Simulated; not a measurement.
# Zone-centre vibrations of LuP

LuP in the cubic space group F4̄3m; a = 6.027 Å. Zone-centre modes computed with LDA by linear response (a plane-wave cutoff of 420 eV and 8 × 8 × 8 k-points), at the computed lattice constants. Each line is drawn with a width of 8 cm⁻¹, chosen for the plot; the lines are those of transverse modes, and the longitudinal ones of polar modes lie higher.

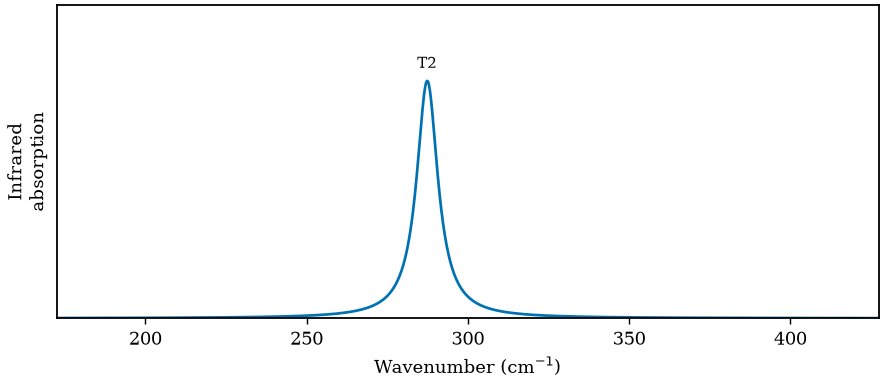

With two atoms in the primitive cell there are 3 optical modes. The two transverse ones lie at 287.4 cm⁻¹; the longitudinal one is lifted by its electric field. The vibrations raise the dielectric constant from 7.46 (electrons alone) to 10.53. By the Lyddane–Sachs–Teller relation the longitudinal partner of the single infrared mode then lies at 341 cm⁻¹.

This is a hypothetical crystal: its structure was drawn up for calculations, not measured.

Run time: 51 s on 2 threads of Arm Neoverse V1, shared host (DFPT phonons, LDA, LuP, 2 atoms, k-mesh 8×8×8, cutoff 420 eV).
